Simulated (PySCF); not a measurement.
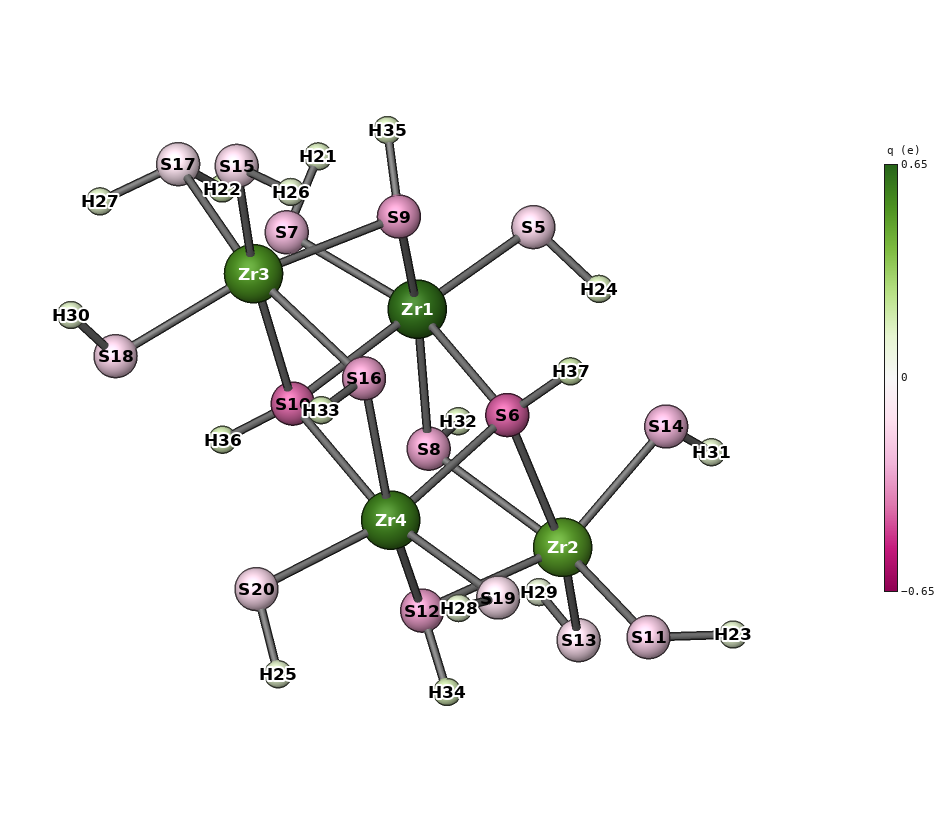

Atoms are coloured by their Mulliken charges. State: charge +1, singlet. The computed structure is the end point of a GFN1-xTB optimisation. No frequency run is at hand to confirm it as a minimum. Level of theory: B3LYP/def2-SVP, gas phase, core potentials on Zr (PySCF 2.14.0).

> Which atom carries the highest charge (most positive or least negative)?

Zr1 (0.61 e).

> And the lowest?

S6 (−0.42 e).

List the Mulliken charges.

```tsv
atom	value (e)
Zr1	0.61
Zr2	0.49
Zr3	0.52
Zr4	0.56
S5	−0.16
S6	−0.42
S7	−0.24
S8	−0.30
S9	−0.32
S10	−0.41
S11	−0.19
S12	−0.31
S13	−0.14
S14	−0.26
S15	−0.14
S16	−0.30
S17	−0.11
S18	−0.17
S19	−0.12
S20	−0.15
H21	0.15
H22	0.18
H23	0.13
H24	0.16
H25	0.13
H26	0.14
H27	0.14
H28	0.13
H29	0.11
H30	0.14
H31	0.14
H32	0.16
H33	0.17
H34	0.18
H35	0.15
H36	0.18
H37	0.18
```

Mulliken values depend strongly on the basis set and can even reverse the polarity of a bond. The geometry is semi-empirical. Around Zr such bond lengths and angles can be off by a tenth of an ångström or more and by several degrees, and values that hang on the shape move with them.

Run time: the TDDFT B3LYP/def2-SVP run behind this (37 atoms in its input) took 3.8 min of wall time on 4 threads of Arm Neoverse N1, with a peak memory of 3.6 GiB. The host was shared with other jobs.
